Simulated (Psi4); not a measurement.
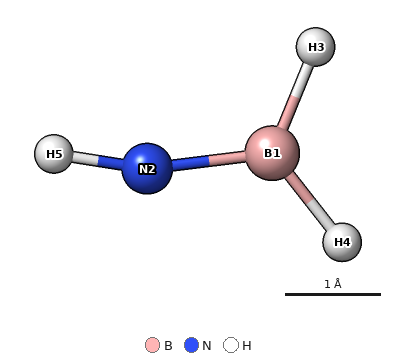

*The structure as given in the input (ball-and-stick view, seen on its broad side; atoms are numbered from 1 in the order of the input).*

Bond lengths as drawn: B–H 1.20 to 1.21 Å, B–N 1.33 Å and H–N 1.00 Å.

**Single-point calculation of BNH3**

- system: BNH3, multiplicity 2
- method: wB97X-D/6-311+G**, UKS (Psi4 1.11)

The geometry comes from this level: PBE0-D4/def2-TZVP.

## Input file (bh3n.inp)
```
memory 1.6 GB

molecule {
  0 2
  B     -0.58732688    -0.69938764    -0.17309891
  N      1.00382252     1.23814856    -0.03741658
  H     -0.78385840    -2.09268271     1.62988878
  H     -1.82188496    -1.08300204    -2.04449469
  H      2.28354505     2.49765102     0.54669777
  units bohr
  symmetry c1
}

set {
  basis                6-311+G**
  reference            uks
  puream               true
  scf_type             pk
  dft_radial_points    15
  dft_spherical_points 26
  maxiter              150
}

E = energy('wb97x-d')
```

Run as:
```bash
psi4 -i bh3n.inp -o bh3n.out -n 1
```

## Log
```
Psi4 1.11 release

   => Loading Basis Set <=

    Name: 6-311+G**
    Role: ORBITAL
    Keyword: BASIS

   => WB97X-D: Empirical Dispersion <=

    Chai and Head-Gordon Dispersion Correction

        s6 =       1.000000

         ---------------------------------------------------------
                                   SCF
                              UKS Reference
                        1 Threads,   1525 MiB Core
         ---------------------------------------------------------

  ==> Geometry <==

    Molecular point group: c1
    Full point group: C1

    Geometry (in Bohr), charge = 0, multiplicity = 2:

       Center              X                  Y                   Z               Mass
    ------------   -----------------  -----------------  -----------------  -----------------
         B           -0.846488610017    -1.018792010822    -0.091185215644    11.009305360000
         N            0.744660789983     0.918744189178     0.044497114356    14.003074004430
         H           -1.043020130017    -2.412087080822     1.711802474356     1.007825032230
         H           -2.081046690017    -1.402406410822    -1.962580995644     1.007825032230
         H            2.024383319983     2.178246649178     0.628611464356     1.007825032230

  Running in c1 symmetry.

  Rotational constants: A =      7.45641  B =      0.99671  C =      0.87919 [cm^-1]
  Rotational constants: A = 223537.43151  B =  29880.59820  C =  26357.36875 [MHz]
  Nuclear repulsion =   27.148135794361355

  Charge       = 0
  Multiplicity = 2
  Electrons    = 15
  Nalpha       = 8
  Nbeta        = 7

  ==> Algorithm <==

  SCF Algorithm Type is PK.
  DIIS enabled.
  MOM disabled.
  Fractional occupation disabled.
  Guess Type is SAD.
  Energy threshold   = 1.00e-06
  Density threshold  = 1.00e-06
  Integral threshold = 1.00e-12

  ==> Primary Basis <==

  Basis Set: 6-311+G**
    Blend: 6-311+G**
    Number of shells: 32
    Number of basis functions: 62
    Number of Cartesian functions: 64
    Spherical Harmonics?: true
    Max angular momentum: 2

  ==> DFT Potential <==

   => LibXC <=

    Version 7.1.2

   => Composite Functional: WB97X-D <=

    wB97X-D Hyb-GGA Exchange-Correlation Functional

    Deriv               =              1
    GGA                 =           TRUE
    Meta                =          FALSE

    Exchange Hybrid     =           TRUE
    MP2 Hybrid          =          FALSE

   => Exchange-Correlation Functionals <=

    1.0000   wB97X-D range-separated functional

   => Exact (HF) Exchange <=

    0.7780            HF,LR [omega = 0.2000]
    0.2220               HF

   => LibXC Density Thresholds  <==

    XC_HYB_GGA_XC_WB97X_D:  1.00E-14

   => Molecular Quadrature <=

    Radial Scheme          =       TREUTLER
    Pruning Scheme         =           NONE
    Nuclear Scheme         =       TREUTLER

    Blocking Scheme        =         OCTREE
    BS radius alpha        =              1
    Pruning alpha          =              1
    Radial Points          =             15
    Spherical Points       =             26
    Total Points           =           1929
    Total Blocks           =             24
    Max Points             =            198
    Max Functions          =             62
    Weights Tolerance      =       1.00E-15

  ==> Integral Setup <==

  Using in-core PK algorithm.
   Calculation information:
      Number of atoms:                   5
      Number of AO shells:              32
      Number of primitives:             56
      Number of atomic orbitals:        64
      Number of basis functions:        62

      Integral cutoff                 1.00e-12
      Number of threads:                 1

  Performing in-core PK
  Using 5724243 doubles for integral storage.
  We computed 139472 shell quartets total.
  Whereas there are 139656 unique shell quartets.

  Computing range-separated integrals for PK
  We computed 139472 wK shell quartets total.
  Whereas there are 139656 wK unique shell quartets.

  ==> DiskJK: Disk-Based J/K Matrices <==

    J tasked:                  Yes
    K tasked:                  Yes
    wK tasked:                 Yes
    Omega:               2.000E-01
    Memory [MiB]:             1140
    Schwarz Cutoff:          1E-12

  Cached 100.0% of DFT collocation blocks in 0.004 [GiB].

  Minimum eigenvalue in the overlap matrix is 1.8877424518E-03.
  Reciprocal condition number of the overlap matrix is 2.9994924061E-04.
    Using symmetric orthogonalization.

  ==> Pre-Iterations <==

  SCF Guess: Superposition of Atomic Densities via on-the-fly atomic UHF (no occupation information).

   -------------------------
    Irrep   Nso     Nmo
   -------------------------
     A         62      62
   -------------------------
    Total      62      62
   -------------------------

  ==> Iterations <==

                        Total Energy        Delta E     RMS |[F,P]|

   @UKS iter SAD:   -80.50093182289412   -8.05009e+01   0.00000e+00
   @UKS iter   1:   -81.15603466277167   -6.55103e-01   1.00214e-02 ADIIS/DIIS
   @UKS iter   2:   -81.10560317192646    5.04315e-02   1.13249e-02 ADIIS/DIIS
   @UKS iter   3:   -81.33085661589163   -2.25253e-01   1.15467e-03 ADIIS/DIIS
   @UKS iter   4:   -81.33485492610029   -3.99831e-03   4.76324e-04 ADIIS/DIIS
   @UKS iter   5:   -81.33612855307391   -1.27363e-03   1.83100e-04 ADIIS/DIIS
   @UKS iter   6:   -81.33656569828621   -4.37145e-04   4.81499e-05 DIIS
   @UKS iter   7:   -81.33660175891515   -3.60606e-05   1.12488e-05 DIIS
   @UKS iter   8:   -81.33660304142853   -1.28251e-06   3.85021e-06 DIIS
   @UKS iter   9:   -81.33660321091500   -1.69486e-07   1.62356e-06 DIIS
   @UKS iter  10:   -81.33660324459146   -3.36765e-08   7.46478e-07 DIIS
  Energy and wave function converged.

  ==> Post-Iterations <==

   Electrons on quadrature grid:
      Nalpha   =    8.0051157931 ; deviation = 5.116e-03
      Nbeta    =    6.9967114073 ; deviation = -3.289e-03
      Ntotal   =   15.0018272004 ; deviation = 1.827e-03

   @Spin Contamination Metric:   7.966157347E-03
   @S^2 Expected:                7.500000000E-01
   @S^2 Observed:                7.579661573E-01
   @S   Expected:                5.000000000E-01
   @S   Observed:                5.000000000E-01

    Orbital Energies [Eh]
    ---------------------

    Alpha Occupied:

       1A    -14.467028     2A     -6.847615     3A     -0.965013
       4A     -0.669219     5A     -0.519616     6A     -0.495594
       7A     -0.406156     8A     -0.357161

    Alpha Virtual:

       9A      0.055955    10A      0.060476    11A      0.078233
      12A      0.082217    13A      0.117853    14A      0.147639
      15A      0.204864    16A      0.215933    17A      0.220313
      18A      0.245083    19A      0.252972    20A      0.290961
      21A      0.333463    22A      0.459666    23A      0.481364
      24A      0.519303    25A      0.557573    26A      0.613785
      27A      0.646023    28A      0.831181    29A      0.837031
      30A      0.864905    31A      0.877638    32A      0.967985
      33A      0.987560    34A      1.065665    35A      1.170485
      36A      1.211503    37A      1.429822    38A      1.504494
      39A      1.534720    40A      1.708197    41A      1.729951
      42A      1.750704    43A      1.989461    44A      1.997559
      45A      2.053980    46A      2.089877    47A      2.173948
      48A      2.186168    49A      2.243629    50A      2.574265
      51A      2.659730    52A      2.704187    53A      2.709343
      54A      2.788430    55A      2.868972    56A      2.964821
      57A      3.479554    58A      3.908224    59A      3.966853
      60A      4.853761    61A     14.823034    62A     35.634452

    Beta Occupied:

       1A    -14.451126     2A     -6.848364     3A     -0.917082
       4A     -0.656380     5A     -0.500312     6A     -0.443902
       7A     -0.386014

    Beta Virtual:

       8A     -0.056731     9A      0.058617    10A      0.062488
      11A      0.081682    12A      0.086563    13A      0.115237
      14A      0.150408    15A      0.214965    16A      0.219931
      17A      0.223523    18A      0.246093    19A      0.261367
      20A      0.298116    21A      0.336498    22A      0.466377
      23A      0.476973    24A      0.524890    25A      0.565397
      26A      0.618436    27A      0.654271    28A      0.837700
      29A      0.869190    30A      0.872312    31A      0.888797
      32A      0.969129    33A      0.999473    34A      1.079530
      35A      1.178865    36A      1.220403    37A      1.441432
      38A      1.517507    39A      1.539526    40A      1.719842
      41A      1.747343    42A      1.768686    43A      1.994971
      44A      2.020159    45A      2.059760    46A      2.117306
      47A      2.193905    48A      2.227199    49A      2.253995
      50A      2.593371    51A      2.674084    52A      2.718533
      53A      2.721862    54A      2.799875    55A      2.887018
      56A      2.992430    57A      3.501287    58A      3.929088
      59A      4.044810    60A      4.871742    61A     14.821458
      62A     35.650577

    Final Occupation by Irrep:
              A
    DOCC [     7 ]
    SOCC [     1 ]
    NA   [     8 ]
    NB   [     7 ]

  @UKS Final Energy:   -81.33660324459146

   => Energetics <=

    Nuclear Repulsion Energy =             27.1481357943613553
    One-Electron Energy =                -162.4968040874700250
    Two-Electron Energy =                  62.2035294885387131
    DFT Exchange-Correlation Energy =      -8.1909342637973985
    Empirical Dispersion Energy =          -0.0005301762241146
    VV10 Nonlocal Energy =                  0.0000000000000000
    Total Energy =                        -81.3366032445914584

  UHF NO Occupations:
  HONO-2 :    6  A 1.9986092
  HONO-1 :    7  A 1.9983901
  HONO-0 :    8  A 1.0000000
  LUNO+0 :    9  A 0.0016099
  LUNO+1 :   10  A 0.0013908
  LUNO+2 :   11  A 0.0005714
  LUNO+3 :   12  A 0.0002641

Computation Completed

Properties will be evaluated at   0.000000,   0.000000,   0.000000 [a0]

Properties computed using the SCF density matrix

 Multipole Moments:

 ------------------------------------------------------------------------------------
     Multipole            Electronic (a.u.)      Nuclear  (a.u.)        Total (a.u.)
 ------------------------------------------------------------------------------------

 L = 1.  Multiply by 2.5417464519 to convert [e a0] to [Debye]
 Dipole X            :          0.4788843           -0.1195010            0.3593833
 Dipole Y            :          0.6428376           -0.2989976            0.3438400
 Dipole Z            :         -0.0532957            0.2333867            0.1800909
 Magnitude           :                                                    0.5289754

 ------------------------------------------------------------------------------------

	total time  =          1 seconds =       0.02 minutes

    Psi4 run time: 0:00:01.00
```

## Key numbers

```csv
quantity,value
outcome,converged
total energy,−81.336603 hartree
dispersion energy,−0.000530 hartree
basis functions,62
⟨S²⟩,0.758
dipole moment,1.34 D
hardware,"1 thread of AMD EPYC (Zen 5), 16 GiB of memory available, shared host"
wall time,1.8 s
peak memory,0.23 GiB
```

## Remarks

These settings are looser than, or depart from, a standard set-up, so the numbers are not reference values for this system.
